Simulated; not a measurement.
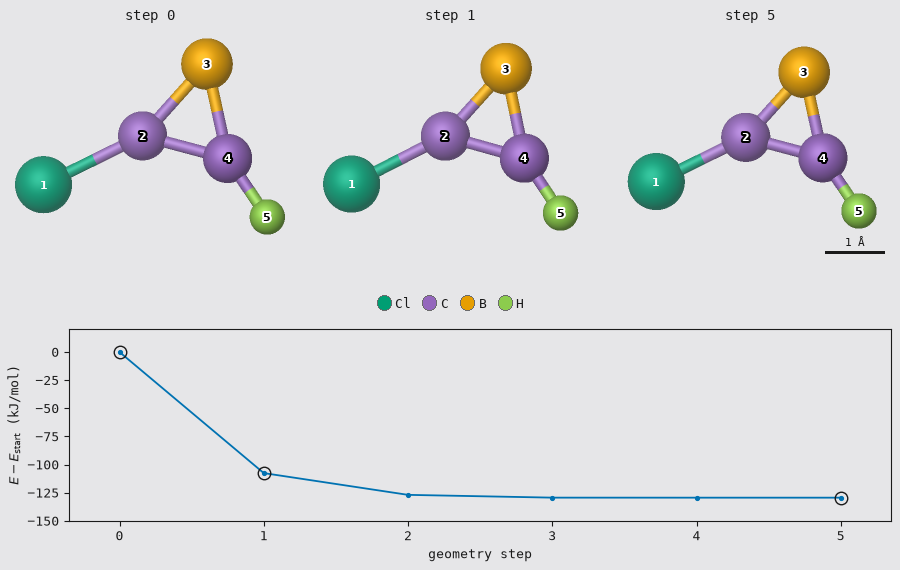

Frames of a relaxation of C2HBCl (multiplicity 2), marked on the history of the run. A ball-and-stick model, seen face on.



All numbers below come from UKS PBE-D4/def2-SVP. Set-up: force threshold 0.03 eV/Å; at most 250 steps.

Describe the path.

Answer. Cl1 moves most after the best rigid fit: 0.22 Å. Largest moves by element: Cl 0.22 Å, H 0.18 Å, B 0.15 Å, C 0.08 Å. Near-neighbour distances that change, for instance: Cl1–C2 1.884 → 1.703 Å, B3–C4 1.649 → 1.493 Å, C2–B3 1.640 → 1.487 Å, C2–C4 1.510 → 1.369 Å. The energy falls by 129.4 kJ/mol in 5 geometry steps. The largest force component goes from 4.1 to 0.017 eV/Å. From step 0 to 1: Cl1 moves most (0.14 Å), energy −107.5 kJ/mol. From step 1 to 5: Cl1 moves most (0.09 Å), energy −21.8 kJ/mol.

Cost: the run behind this (5 atoms in its input) needed 9.5 s on 2 threads of Arm Neoverse V1. The host was shared with other jobs. The program was a development build.
